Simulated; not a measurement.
# 3-layer In2O2 (AB) in a perpendicular field

Wanted: the out-of-plane response of the 3-layer In2O2 (AB). A positive field points along +c.

Method: plane-wave DFT, PBE-D3(BJ), built-in PAW, in the first sound run; inputs show where later runs differ.

### 1. The structure

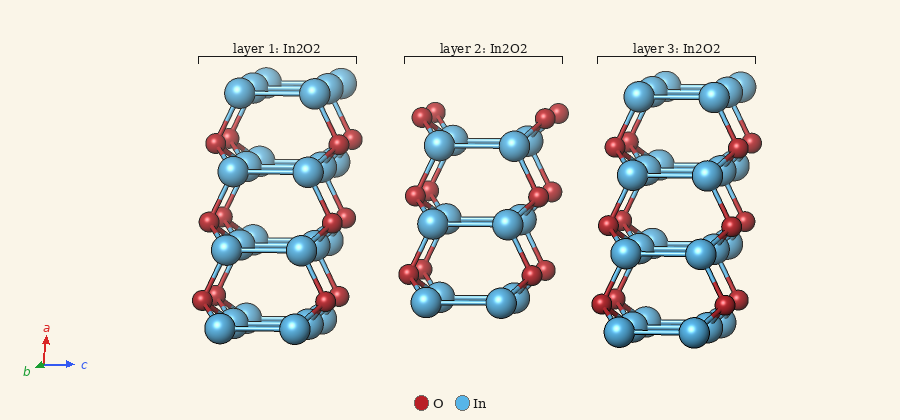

The cell as given, from the side, with the c axis across the page (oxygen red, indium blue). 3×2×1 cells are drawn. Some periodic images of atoms are drawn too.

The cell holds 12 atoms: 6 O and 6 In. Cell: a = 3.292 Å, b = 3.292 Å, c = 70.621 Å, α = 90.0°, β = 90.0°, γ = 120.0°. Regions: layer 1: In2O2, 4 atoms (2 O and 2 In); layer 2: In2O2, 4 atoms (2 O and 2 In); layer 3: In2O2, 4 atoms (2 O and 2 In). Vacuum lies along c.

### 2. Relaxing the slab

The starting cell is a guess, so the in-plane lattice and the atoms are relaxed first, with the slab cut off from its images along the normal.

Contents of input.yaml:

```yaml
crystal:
  lattice:
    - [3.2916, 0.0, 0.0]
    - [-1.6458, 2.8506092191, 0.0]
    - [0.0, 0.0, 70.6209120433]
  atoms:
    - { symbol: O, position: [0.3333333333, 0.6666666667, 0.3596668361] }
    - { symbol: In, position: [0.0, 0.0, 0.372649091] }
    - { symbol: In, position: [0.0, 0.0, 0.412863808] }
    - { symbol: O, position: [0.3333333333, 0.6666666667, 0.4258460629] }
    - { symbol: O, position: [0.6666666667, 0.3333333333, 0.4669103867] }
    - { symbol: In, position: [0.3333333333, 0.6666666667, 0.4798926414] }
    - { symbol: In, position: [0.3333333333, 0.6666666667, 0.5201073586] }
    - { symbol: O, position: [0.6666666667, 0.3333333333, 0.5330896133] }
    - { symbol: O, position: [0.3333333333, 0.6666666667, 0.5741539371] }
    - { symbol: In, position: [0.0, 0.0, 0.587136192] }
    - { symbol: In, position: [0.0, 0.0, 0.627350909] }
    - { symbol: O, position: [0.3333333333, 0.6666666667, 0.6403331639] }
  periodic: [true, true, false]
kpoints:
  mp_grid: { grid: [12, 12, 1] }
hamiltonian:
  xc: pbe
  dispersion: d3bj
scf:
  occupations: { method: fermi_dirac, width: 0.05 }
  convergence: { dr2_threshold: 1.0e-09 }
relax:
  f_tol: 0.004
  max_steps: 90
  cell: {}
output:
  write_potential: true
  write_density: true
  volumetric_format: npy
```

On the command line:

```bash
$ dft run input.yaml --threads 4 --pin off --max-ram 12288MiB --backend cpu --events-out ev --progress --plain --runs-dir out
```

Numbers of over 12 decimals in the logs are rounded to 6 here.

The program printed:

```text
Warning: relax.cell: scf.convergence.dr2_threshold = 1e-9 eV is looser than the 1.34939594982e-10 eV advised for a relaxation that steers and ends on the stress (1e-10 eV for each atom of the cell: 12, times the square of relax.cell.stress_2d_tol = 0.05 N/m over 29.8 Å (the atoms' height at the walk's start and 5 Å past either face), 1.677e-2 GPa, over a crystal's default 0.05). What an SCF threshold leaves in a stress goes as its square root, and in the free energy as the threshold itself, and one threshold admits the most on a small cell: [figures from the program's tests cut] Set scf.convergence.dr2_threshold to 1.34939594982e-10 eV or tighter. [rest of the remark cut]
Engine: dft, aarch64-unknown-linux-gnu
Pseudopotentials: kind: paw
Pseudopotential: O, paw, valence charge 6, recommended cutoff 420 eV (normal), O.paw
Pseudopotential: In, paw, valence charge 13, recommended cutoff 420 eV (normal), In.paw
Functional definition: PBE
  parameter kappa = 0.804
  parameter beta = 0.066725
  exchange = pbe_x(kappa = kappa, mu = beta*pi^2/3)
  correlation = pbe_c(beta = beta)
Crystal: 12 atoms, lattice volume = 662.641 Å³
Basis set: ecut = 420 eV, 13221 PW (Γ), exchange–correlation on 48×48×960 points (8 copies of the dense FFT grid, shifted against one another)
Bands: 69, of which v1, the nominal top of the filled ones, is band 57 counted from 1 (56 counted from 0)
Symmetry: 12 space group operations
Space group: P-6m2 (ITA 187), of the structure as read, at distance tolerance 8.7e-5 Å
k-points: 19 of 144 (time reversal used)
Non-local potential: O, projectors of the file, l = 0: 2, l = 1: 2, l = 2: 1
Non-local potential: In, projectors of the file, l = 0: 2, l = 1: 2, l = 2: 2, l = 3: 2
PAW form: soft (Blöchl's): semilocal exchange-correlation on the pseudo side does not see the compensation charge
PAW one-centre angular grid: O, 110 points (default); XC on 64 Gauss nodes
PAW one-centre angular grid: In, 590 points (default); XC on 64 Gauss nodes
Initial density: superposition of atomic densities (neutral atoms: chi_scale 0, normalization atom), corrected by the library's trained network
Initial wavefunctions: pseudopotential atomic-orbital guess
Functional: x = pbe(κ = 0.804, μ = 0.219515), c = pbe(β = 0.066725)
SCF iter   1: F=—  HF=-36991.502500 eV  |F-HF|=—  |Δ(HF+E_count)|=         —  Δρ=4.50e-3  dr2=2.22e-1  ethr=1.77e-3  ⟨swp⟩=11.5  Hψ=8008  notcnv=0  defer=20
preconditioner: auto → Resta (q_TF=auto, 2.035 Å⁻¹)  ε∞=2.1  [insulator: Δε(μ)=0.620 eV  Ē_g=14.969 eV  σ=0.050 eV  W_gap=0.99  n_scr=44 (ndim 8)  ℏωp=15.4 eV  f_vac=0.681  D(μ)=0.00/eV (n_scr^D=0)  ε∞_Penn≈2.1  vacuum switching on, ρ_ref=1.6e-2 e/Å³]
SCF iter   2: F=—  HF=-36991.482083 eV  |F-HF|=—  |Δ(HF+E_count)|=   2.04e-2  Δρ=4.01e-3  dr2=1.12e-1  ethr=1.95e-4  ⟨swp⟩=4.4  Hψ=3261  notcnv=0  defer=91
SCF iter   3: F=—  HF=-36991.461508 eV  |F-HF|=—  |Δ(HF+E_count)|=   2.06e-2  Δρ=9.54e-4  dr2=7.19e-3  ethr=9.79e-5  ⟨swp⟩=3.3  Hψ=2731  notcnv=0  defer=91
SCF iter   4: F=—  HF=-36991.462964 eV  |F-HF|=—  |Δ(HF+E_count)|=   1.46e-3  Δρ=1.01e-3  dr2=2.00e-2  ethr=6.31e-6  ⟨swp⟩=3.3  Hψ=2895  notcnv=0  defer=91
SCF iter   5: F=—  HF=-36991.461400 eV  |F-HF|=—  |Δ(HF+E_count)|=   1.56e-3  Δρ=1.18e-4  dr2=9.73e-5  ethr=6.31e-6  ⟨swp⟩=2.3  Hψ=1623  notcnv=0  defer=91
SCF iter   6: F=—  HF=-36991.461543 eV  |F-HF|=—  |Δ(HF+E_count)|=   1.43e-4  Δρ=6.96e-5  dr2=2.72e-5  ethr=8.54e-8  ⟨swp⟩=3.4  Hψ=3294  notcnv=0  defer=91
SCF iter   7: F=—  HF=-36991.461543 eV  |F-HF|=—  |Δ(HF+E_count)|=   3.07e-7  Δρ=2.33e-5  dr2=3.19e-6  ethr=2.38e-8  ⟨swp⟩=3.5  Hψ=2754  notcnv=0  defer=91
SCF iter   8: F=—  HF=-36991.461406 eV  |F-HF|=—  |Δ(HF+E_count)|=   1.37e-4  Δρ=1.02e-5  dr2=8.40e-7  ethr=2.80e-9  ⟨swp⟩=3.4  Hψ=2930  notcnv=0  defer=95
SCF iter   9: F=—  HF=-36991.461406 eV  |F-HF|=—  |Δ(HF+E_count)|=   6.24e-8  Δρ=3.57e-6  dr2=9.02e-8  ethr=7.37e-10  ⟨swp⟩=2.9  Hψ=2338  notcnv=0  defer=95
SCF iter  10: F=—  HF=-36991.461406 eV  |F-HF|=—  |Δ(HF+E_count)|=   4.87e-8  Δρ=1.32e-6  dr2=7.99e-9  ethr=7.91e-11  ⟨swp⟩=3.3  Hψ=2591  notcnv=0  defer=95
SCF iter  11: F=—  HF=-36991.461406 eV  |F-HF|=—  |Δ(HF+E_count)|=   4.13e-8  Δρ=4.33e-7  dr2=1.13e-9  ethr=7.01e-12  ⟨swp⟩=3.1  Hψ=2828  notcnv=0  defer=95
SCF iter  12: F=-36991.461406 eV  HF=-36991.461406 eV  |F-HF|=1.31e-10  |Δ(HF+E_count)|=   1.31e-9  Δρ=1.11e-7  dr2=7.19e-11  ethr=1.00e-12  ⟨swp⟩=10.7  Hψ=9828  notcnv=0
SCF 1 converged in 12 iterations: F = -36991.461406 eV  dr2 = 7.19e-11
  greatest PAW one-centre occupation: 0.984 electrons in one spin orbital (limit 2), on the In atom at site 9 (counted from 0), in its partial waves of l = 2
relax step   1: F+E_penalty+E_count = -36991.46140628 eV  Δ(F+E_penalty+E_count) = +0.000e0 eV  max|allowed force component| = 2.636e-1 eV/Å  Δτ_max = 0.0000 Å  P = +16.778 N/m  Ω = 662.641 Å³  fix = [c, alpha, beta]  reactions: c +0.000 N/m  (12 SCF iters, accepted)
Crystal: 12 atoms, lattice volume = 724.380 Å³
Basis set: ecut = 420 eV, 14085 PW (Γ), exchange–correlation on 48×48×960 points (8 copies of the dense FFT grid, shifted against one another)
Initial density: handed on by an earlier stage of this run
Initial wavefunctions: those handed on with the density
iter 1 solved again at ethr=5.90e-4 eV; its pass at ethr=3.10e-3 eV (dr2=6.72e-1 eV) is discarded
SCF iter   1: F=—  HF=-36992.028646 eV  |F-HF|=—  |Δ(HF+E_count)|=         —  Δρ=8.32e-3  dr2=6.61e-1  ethr=5.90e-4  ⟨swp⟩=3.3  Hψ=9334  notcnv=0
preconditioner: auto → LDOS  [insulator: Δε(μ)=0.329 eV  Ē_g=14.752 eV  σ=0.050 eV  W_gap=0.78  n_scr=44 (ndim 8)  ℏωp=14.7 eV  f_vac=0.688  D(μ)=0.27/eV (n_scr^D=4)  ε∞_Penn≈2.0  β→1.0]
SCF iter   2: F=—  HF=-36992.307857 eV  |F-HF|=—  |Δ(HF+E_count)|=   2.79e-1  Δρ=1.14e-2  dr2=2.38e0  ethr=5.80e-4  ⟨swp⟩=4.8  Hψ=3828  notcnv=0  defer=51  recentre
SCF iter   3: F=—  HF=-36991.876795 eV  |F-HF|=—  |Δ(HF+E_count)|=   4.31e-1  Δρ=3.33e-3  dr2=9.54e-2  ethr=5.80e-4  ⟨swp⟩=4.5  Hψ=3146  notcnv=0  defer=90
SCF iter   4: F=—  HF=-36991.864139 eV  |F-HF|=—  |Δ(HF+E_count)|=   1.27e-2  Δρ=1.61e-3  dr2=4.48e-2  ethr=8.37e-5  ⟨swp⟩=3.3  Hψ=2991  notcnv=0  defer=85
SCF iter   5: F=—  HF=-36991.860027 eV  |F-HF|=—  |Δ(HF+E_count)|=   4.11e-3  Δρ=5.25e-4  dr2=3.30e-3  ethr=3.93e-5  ⟨swp⟩=2.2  Hψ=1629  notcnv=0  defer=85
SCF iter   6: F=—  HF=-36991.859941 eV  |F-HF|=—  |Δ(HF+E_count)|=   8.59e-5  Δρ=1.74e-4  dr2=1.77e-4  ethr=2.89e-6  ⟨swp⟩=3.1  Hψ=2570  notcnv=0  defer=85
[...]
relax step  17: F+E_penalty+E_count = -36992.25305380 eV  Δ(F+E_penalty+E_count) = -1.687e-4 eV  max|allowed force component| = 1.490e-3 eV/Å  Δτ_max = 0.0021 Å  P = -0.005 N/m  Ω = 743.308 Å³  energy of the carried Pulay correction = -6.173e-3 eV  fix = [c, alpha, beta]  reactions: c -0.000 N/m  (8 SCF iters, accepted)
iter 1 solved again at ethr=2.43e-7 eV; its pass at ethr=3.10e-3 eV (dr2=2.77e-4 eV) is discarded
SCF iter   1: F=—  HF=-36992.258094 eV  |F-HF|=—  |Δ(HF+E_count)|=         —  Δρ=5.39e-5  dr2=2.20e-6  ethr=2.43e-7  ⟨swp⟩=5.8  Hψ=13155  notcnv=0
preconditioner: auto → LDOS  [metal: Δε(μ)=0.064 eV  Ē_g=14.768 eV  σ=0.050 eV  W_gap=0.31  n_scr=44 (ndim 8)  ℏωp=14.5 eV  f_vac=0.720  D(μ)=1.43/eV (n_scr^D=12)  β→1.0]
SCF iter   2: F=—  HF=-36992.259258 eV  |F-HF|=—  |Δ(HF+E_count)|=   1.16e-3  Δρ=2.80e-5  dr2=5.07e-6  ethr=1.93e-9  ⟨swp⟩=3.8  Hψ=3989  notcnv=0  defer=3
SCF iter   3: F=—  HF=-36992.259258 eV  |F-HF|=—  |Δ(HF+E_count)|=   1.70e-7  Δρ=2.28e-5  dr2=4.81e-6  ethr=1.93e-9  ⟨swp⟩=3.2  Hψ=2564  notcnv=0  defer=3
SCF iter   4: F=—  HF=-36992.259255 eV  |F-HF|=—  |Δ(HF+E_count)|=   2.96e-6  Δρ=8.94e-6  dr2=6.69e-7  ethr=1.93e-9  ⟨swp⟩=3.1  Hψ=2001  notcnv=0  defer=3
SCF iter   5: F=—  HF=-36992.259257 eV  |F-HF|=—  |Δ(HF+E_count)|=   2.07e-6  Δρ=2.44e-6  dr2=8.11e-8  ethr=5.87e-10  ⟨swp⟩=3.0  Hψ=2139  notcnv=0  defer=3
SCF iter   6: F=—  HF=-36992.259257 eV  |F-HF|=—  |Δ(HF+E_count)|=   2.29e-7  Δρ=5.46e-7  dr2=3.27e-9  ethr=7.11e-11  ⟨swp⟩=2.7  Hψ=2459  notcnv=0  defer=3
iter 7 met the thresholds in force, and the SCF goes on: an eigenvalue changes by 1.42 meV, over its tolerance of 1.17 meV (output.eigenvalues, Limitations)
SCF iter   7: F=-36992.259257 eV  HF=-36992.259257 eV  |F-HF|=1.36e-8  |Δ(HF+E_count)|=   2.91e-7  Δρ=2.09e-7  dr2=5.39e-10  ethr=1.00e-12  ⟨swp⟩=18.5  Hψ=11730  notcnv=0
iter 8 met the thresholds in force, and the SCF goes on: an eigenvalue changes by 1.57 meV, over its tolerance of 1.04 meV (output.eigenvalues, Limitations)
SCF iter   8: F=-36992.259257 eV  HF=-36992.259257 eV  |F-HF|=1.61e-8  |Δ(HF+E_count)|=   1.22e-9  Δρ=7.09e-8  dr2=9.67e-11  ethr=1.00e-12  ⟨swp⟩=9.3  Hψ=8861  notcnv=0
Mixer restart at iter 8: flushing history
SCF iter   9: F=-36992.259257 eV  HF=-36992.259257 eV  |F-HF|=2.20e-9  |Δ(HF+E_count)|=   1.59e-8  Δρ=1.50e-7  dr2=1.23e-9  ethr=1.00e-12  ⟨swp⟩=2.0  Hψ=2032  notcnv=0  κ⁻¹=1.0e0(r=1)
SCF iter  10: F=-36992.259257 eV  HF=-36992.259257 eV  |F-HF|=1.76e-9  |Δ(HF+E_count)|=  7.28e-11  Δρ=1.19e-7  dr2=7.57e-10  ethr=1.00e-12  ⟨swp⟩=10.4  Hψ=9981  notcnv=0
SCF 18 converged in 10 iterations: F = -36992.259257 eV  dr2 = 7.57e-10
relax step  18: F+E_penalty+E_count = -36992.25925721 eV  Δ(F+E_penalty+E_count) = -6.203e-3 eV  max|allowed force component| = 1.510e-3 eV/Å  Δτ_max = 0.0000 Å  P = +0.023 N/m  Ω = 743.308 Å³  fix = [c, alpha, beta]  reactions: c +0.000 N/m  stress off target by 2.33e-2 N/m on what of the cell is left free  SCF on the basis re-selected at this cell (its energy is not comparable with the rows above)  (10 SCF iters)
basis re-selected at this cell: Δ(F+E_penalty+E_count) = -6.203e-3 eV, ΔP = +0.028 N/m vs the last step (what re-selecting the basis moved, of the pressure what is left beyond the Pulay correction that the steps carried, after the strain that the cell walked since its last selection, with what the two solves' SCF thresholds leave and, on support functions, any second-order correction that the steps lacked; it is no m [...]
WARN: The output density's exchange-correlation potential varies sharply where the density is thin. Do not read a vacuum level from v_tot or v_xc, or from such a field of the output density. On a cell that repeats whose density bears no net charge and no dipole along the vacuum's axis use v_es (v_loc + v_h of the components); under efield.dipole_correction with no amplitude use v_es + v_field, which holds any externa [...]
SCF converged after 10 iterations
an eigenvalue changed by more than its tolerance at an iteration that met the thresholds in force, so the SCF went on 2 times, its first undamped step at iteration 8: the last check found none over its tolerance
Free energy (F): -36992.259257 eV
Harris-Foulkes:  -36992.259257 eV  (|F-HF|=1.76e-9)
Internal energy: -36992.246636 eV  (E = F + TS)
E sigma→0 (E₀):  -36992.252947 eV
Entropy (-TS):   -0.012621 eV (-1.052 meV/atom)
Fermi energy:    -5.783855 eV
--- Per-component energies (eV) ---
  E_band       = -1842.563339
  E_kinetic    = 2505.456195
  E_local      = -1281535.443108  (includes V_loc(G=0)·N_el)
  E_nonlocal   = 2501.751092
  E_hartree    = 638945.639569
  E_xc         = -1728.248294
  E_vxc        = -1153.221134  (∫ρ·V_xc dr)
  E_paw        = -25889.706300  (= ΣΔE_a)
  E_vpaw       = -2052.380916  (= ΣTr[D̂ρ^β])
  E_aug_tail   = 0.014460  (compensation charges beyond the density's cutoff)
  E_ewald      = 628210.586812
  E_disp       = -2.297062  (pairwise vdW)
  E_smearing   = -0.012621  (= −TS)
  E_closure    = -0.000000  (closes the sum)
  Σ components = -36992.259257   (vs F -36992.259257, Δ=0.00e0)
--- Forces (eV/Å), atoms counted from 1 ---
  atom   1  O     -0.00000000     0.00000000    -0.00139592
  atom   2  In     0.00000000     0.00000000     0.00151010
  atom   3  In     0.00000000     0.00000000    -0.00020362
  atom   4  O      0.00000000     0.00000000     0.00098032
  atom   5  O     -0.00000000     0.00000000     0.00091452
  atom   6  In     0.00000000     0.00000000     0.00104024
  atom   7  In    -0.00000000     0.00000000    -0.00104024
  atom   8  O     -0.00000000     0.00000000    -0.00091452
  atom   9  O     -0.00000000     0.00000000    -0.00098032
  atom  10  In    -0.00000000     0.00000000     0.00020362
  atom  11  In    -0.00000000     0.00000000    -0.00151010
  atom  12  O      0.00000000     0.00000000     0.00139592
  max |Σ_I F_I| component: 1.38e-15 eV/Å
--- 2D stress c σ (N/m, compression-positive) ---
        0.023302      -0.000000       0.000000
       -0.000000       0.023302       0.000000
        0.000000       0.000000       0.000000
  P = ½ c Tr σ = 0.0233 N/m
--- Band table (eV; the first three rows and the last of 19) ---
  k-point 0: bands = [... 53 lower, -7.8589, -7.8041, -7.4553, -6.6538, -6.3277, -5.4812, -4.5986, -2.9703, ... 8 higher]
  k-point 1: bands = [... 53 lower, -7.9055, -7.3201, -7.1061, -6.4688, -5.9258, -5.3424, -4.4500, -2.7940, ... 8 higher]
  k-point 2: bands = [... 53 lower, -8.0378, -6.9497, -6.8350, -6.2854, -5.1235, -4.8636, -4.0369, -2.3699, ... 8 higher]
  k-point 18: bands = [... 53 lower, -7.8643, -6.3821, -6.3783, -5.7634, -3.0027, -2.9990, -2.4496, -1.8564, ... 8 higher]
  the weakly bound empty levels are not read free of the cell's end (no_gap_told)
--- Relaxed structure (16 steps of the walk, 14 accepted, 2 SCFs on fresh bases) ---
  F+E_penalty+E_count = -36992.25925721 eV   max|allowed force component| = 1.510e-3 eV/Å   (the final SCF, on the basis selected at the relaxed cell)
  cell:  # Å, volume = 743.3078 Å³
    - [3.486200, 1.0802496022353335e-17, 0]
    - [-1.743100, 3.019138, 0]
    - [0, 0, 70.6209120433]
  atoms:
    - { symbol: O, position: [0.333333, 0.666667, 0.380122] }
    - { symbol: In, position: [-1.9501829729420487e-17, -3.083952846216893e-17, 0.390700] }
    - { symbol: In, position: [-1.951339689890282e-17, -3.0839528462168923e-17, 0.430944] }
    - { symbol: O, position: [0.333333, 0.666667, 0.441769] }
    - { symbol: O, position: [0.666667, 0.333333, 0.470111] }
    - { symbol: In, position: [0.333333, 0.666667, 0.479728] }
    - { symbol: In, position: [0.333333, 0.666667, 0.520272] }
    - { symbol: O, position: [0.666667, 0.333333, 0.529889] }
    - { symbol: O, position: [0.333333, 0.666667, 0.558231] }
    - { symbol: In, position: [-5.158225866954923e-18, -3.0839528462168923e-17, 0.569056] }
    - { symbol: In, position: [-5.169793036437017e-18, -3.083952846216893e-17, 0.609300] }
    - { symbol: O, position: [0.333333, 0.666667, 0.619878] }
```

Run time: 11 min. Hardware: 4 threads of Arm Neoverse V1, shared host; peak memory 1.8 GiB.

Relaxation path:

| step | energy less that of the first step (eV) | largest force component (eV/Å) | volume (Å³) |
| --- | --- | --- | --- |
| 1 | 0.0000 | 0.2636 | 662.64 |
| 2 | -0.3984 | 0.1987 | 724.38 |
| 3 | -0.4525 | 0.3271 | 717.82 |
| 4 | -0.5263 | 0.1288 | 715.60 |
| 5 | -0.5859 | 0.0491 | 717.28 |
| 6 | -0.6372 | 0.0401 | 720.24 |
| 7 | -0.6747 | 0.0407 | 724.11 |
| 8 | -0.6923 | 0.0381 | 730.57 |
| 9 | -0.6829 | 0.1643 | 736.34 |
| 10 | -0.6925 | 0.0061 | 733.33 |
| 11 | -0.6916 | 0.0091 | 735.17 |
| 12 | -0.6843 | 0.1141 | 737.42 |
| 13 | -0.6916 | 0.0009 | 735.16 |
| 14* | -0.7923 | 0.0032 | 735.16 |
| 15 | -0.7868 | 0.0766 | 746.24 |
| 16 | -0.7915 | 0.0316 | 743.42 |
| 17 | -0.7916 | 0.0015 | 743.31 |
| 18* | -0.7979 | 0.0015 | 743.31 |

Relaxation steps marked * repeat the geometry before them on a plane-wave basis chosen anew for their cell, so energy and pressure can jump there. Relaxation steps 9, 12 were tried and not accepted.

The run keeps the 12 symmetry operations that it works with, so distortions that break them were not tested.

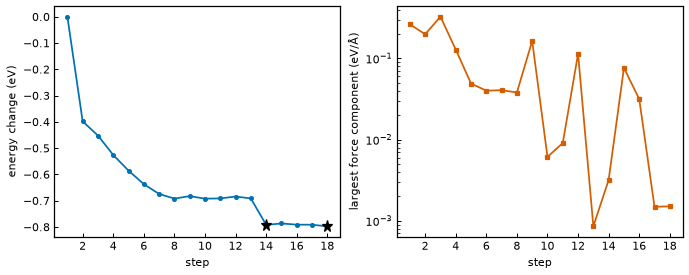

Energy and largest force along the relaxation. Stars mark steps on a basis chosen anew.

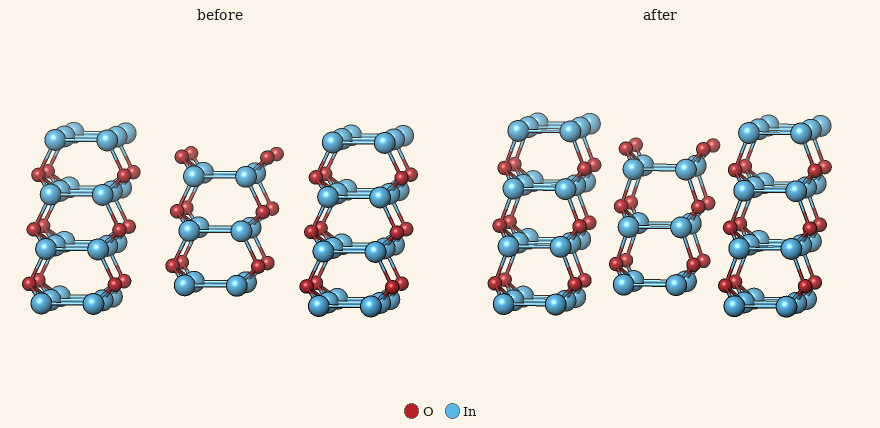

The structure before and after the relaxation, drawn at the same scale.

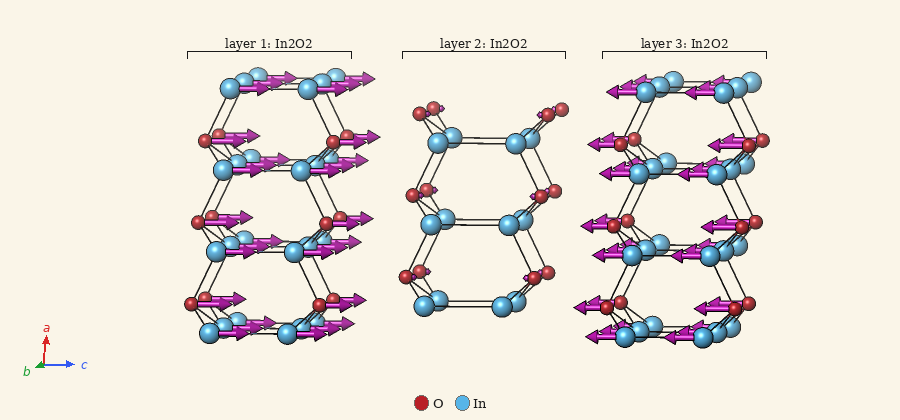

Displacements in the relaxation, scaled, measured against the changing cell; the longest in the cell stands for 1.44 Å. 3×2×1 cells are drawn. Some periodic images of atoms are drawn too.

| cell as run | before | after | change |
| --- | --- | --- | --- |
| a (Å) | 3.292 | 3.486 | +5.9 % |
| b (Å) | 3.292 | 3.486 | +5.9 % |

The atoms that moved most (Å, along periodic axes as changes of fractional coordinates times the final cell, across vacuum about the mean position):

```csv
atom,dx,dy,dz,length
O1,0.000,0.000,1.445,1.445
O12,0.000,0.000,-1.445,1.445
In10,0.000,0.000,-1.277,1.277
In3,0.000,0.000,1.277,1.277
In2,0.000,0.000,1.275,1.275
In11,0.000,0.000,-1.275,1.275
O9,0.000,0.000,-1.125,1.125
O4,0.000,0.000,1.125,1.125
```

Numbers from this step:

```
energy at zero smearing : -36992.2529 eV
```

The lattice constant a goes from 3.292 to 3.486 Å.

(Continued in part 2 of 4.)

[Logs are printed without paths, hosts, clocks, repeated set-up lines and the standing remarks that a program may print on its own settings, such as how far it seeks lower states.]

[Hosts, paths, dates, database ids (printed as entryN), source tags and the programs' standing remarks are cut or masked in the printed files.]

[Maps of the electrostatic potential energy from the program leave out the sawtooth potential of an applied field or a dipole correction, so their vacuum need not be flat; planar profiles and work functions include it.]
